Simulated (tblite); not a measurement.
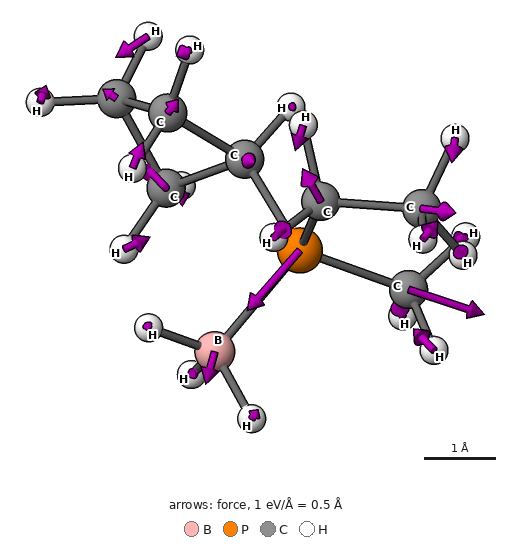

Starting geometry of C7H18BP with the computed forces as purple arrows. Style: ball-and-stick. Shown from a free direction.

Level of theory: GFN2-xTB geometry optimisation, gas phase in tblite 0.8.0. 

**Is this structure relaxed? If not, where do the atoms go?**

It isn't relaxed: the largest force vector, on P atoms, is 2.37 eV/Å. The final displacements have little in common with the starting forces (cosine between the two patterns 0.20). The energy falls by 1.279 eV in 215 geometry steps. The largest move after the best rigid fit is that of an H atom, 2.11 Å. By element the largest moves are H 2.11 Å, C 0.74 Å, B 0.43 Å, P 0.12 Å. Some distances before and after: C–P 1.779 → 1.837 Å, C–P 1.792 → 1.848 Å, C–H 1.133 → 1.088 Å, B–P 1.888 → 1.922 Å. Among the angles between lasting bonds that change: C–P–C 114.2° → 101.0°, B–P–C 107.5° → 118.2°, H–C–H 117.0° → 109.0°. Among other motions, torsion angles change about C–P by about 60°, C–C by about 45°, C–P by about 30°.
